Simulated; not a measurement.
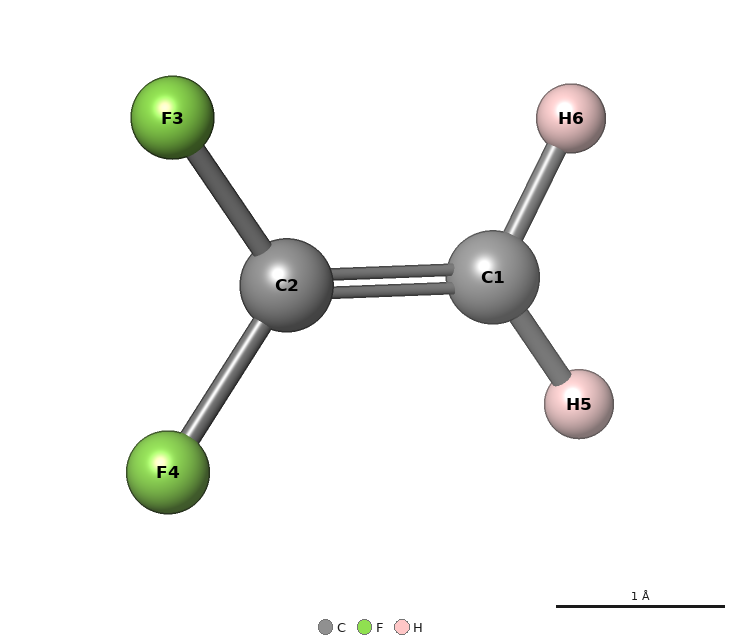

Simulated data, not a measurement (program: the program).

Orthographic view. Depth is shown by fading: the farther an atom, the more it takes the colour of the background. Geometry: atoms displaced at random (about 0.07 Å) from a stationary point of GFN2-xTB.

Give the geometry as a Z-matrix, atoms in numerical order, with these reference atoms: 2 to 1; 3 to 2, 1; 4 to 2, 3, 1; 5 to 1, 2, 3; 6 to 1, 5, 2.

```
C  
C    1   1.373
F    2   1.284   1   126.6
F    2   1.329   3   109.6   1  -175.6
H    1   1.009   2   128.2   3  -173.4
H    1   1.060   5   114.1   2  -176.4
```

Run time: the CCSD(T)/def2-TZVPP run behind this (6 atoms in its input) needed 68 s of wall time on 4 threads (processor not recorded). The program was a development build.
